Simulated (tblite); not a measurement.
Property calculation of C2H4F2O

C2H4F2O, SMILES FCOCF, computed with GFN2-xTB, R-SCC (tblite 0.8.0).

The atoms were displaced at random from an optimised geometry.

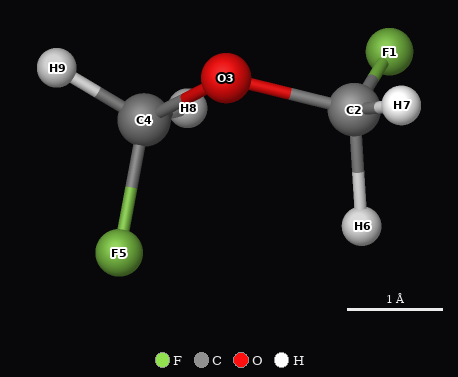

Figure 1. The structure (ball-and-stick view, seen at a tilt; atoms are numbered from 1 in the order of the input). Bond lengths as drawn: C–F 1.22 to 1.43 Å, C–H 1.04 to 1.28 Å and C–O 1.42 to 1.43 Å.

Input (xtb_job.py):
```python
"""GFN2-xTB solvation energies"""
import json
import numpy as np
from tblite.interface import Calculator
from tblite.interface import symbols_to_numbers

symbols = list(map(str, np.loadtxt("molecule.xyz", skiprows=2, usecols=0, dtype=str, ndmin=1)))
numbers = np.array(symbols_to_numbers(symbols))
positions = np.loadtxt("molecule.xyz", skiprows=2, usecols=(1, 2, 3), ndmin=2) / 0.529177210903

def energy(solvent=None):
    xtb = Calculator("GFN2-xTB", numbers, positions, charge=0, uhf=0)
    xtb.set("verbosity", 0)
    if solvent:
        xtb.add("alpb-solvation", solvent)
    return xtb.singlepoint()

sp = energy()
solvents = ["furane", "toluene", "acetonitrile", "benzene"]
runs = [energy(s) for s in solvents]
print(f"gas phase: E = {sp.get('energy'):.8f} Eh, dipole {np.linalg.norm(sp.get('dipole')) * 2.541746:.3f} D")
print("solvent          dG(solv)/eV   dipole/D")
for s, x in zip(solvents, runs):
    print(f"{s:<14} {(x.get('energy') - sp.get('energy')) * 27.211386:12.4f} {np.linalg.norm(x.get('dipole')) * 2.541746:12.3f}")
out = {k: np.asarray(sp.get(k)).tolist() for k in ("energy", "gradient", "charges", "dipole", "orbital-energies", "orbital-occupations")}
out.update(symbols=symbols, positions=(positions * 0.529177210903).tolist(), state_energies=[float(x.get("energy")) for x in runs], state_dipoles=[float(np.linalg.norm(x.get("dipole"))) for x in runs])
json.dump(out, open("results.json", "w"))
```

File molecule.xyz:
```
9

F      1.005145    -1.034160    -1.016522
C      0.874785     0.161998    -0.801583
O     -0.497388     0.466650    -0.611589
C     -0.999959    -0.181932     0.562729
F     -0.620890     0.520341     1.744495
H      1.513248     0.334124     0.296358
H      1.234064     0.900738    -1.443553
H     -0.576447    -1.200258     0.703207
H     -2.074420    -0.173027     0.466701
```

Run on 1 thread of Arm Neoverse V1, 24 GiB of memory available, shared host.

Command:
```bash
python xtb_job.py
```

Log:
```
gas phase: E = -19.81177382 Eh, dipole 1.194 D
solvent          dG(solv)/eV   dipole/D
furane              -0.1687        1.278
toluene             -0.1290        1.252
acetonitrile        -0.1431        1.287
benzene             -0.1278        1.255
```

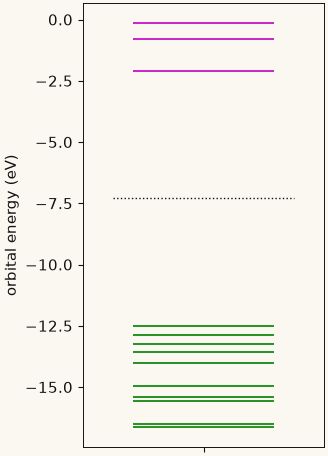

Figure 2. Orbital energies near the frontier; the dotted line parts filled from empty levels, and levels within 0.02 eV of each other stand side by side. Highest filled −12.49 eV, lowest empty −2.09 eV, 10.40 eV apart.

Summary:

```json
{"quantity": "outcome", "value": "converged"}
{"quantity": "total energy", "value": "−19.811774 hartree"}
{"quantity": "basis functions", "value": "24"}
{"quantity": "largest force", "value": "8.039 eV/Å"}
{"quantity": "HOMO", "value": "−12.49 eV"}
{"quantity": "LUMO", "value": "−2.09 eV"}
{"quantity": "dipole moment", "value": "1.19 D"}
{"quantity": "peak memory", "value": "0.11 GiB"}
```

Run time: the tblite run behind this (9 atoms in its input) needed 0.16 s on one thread of Arm Neoverse V1. The machine was shared, so the time is rough.
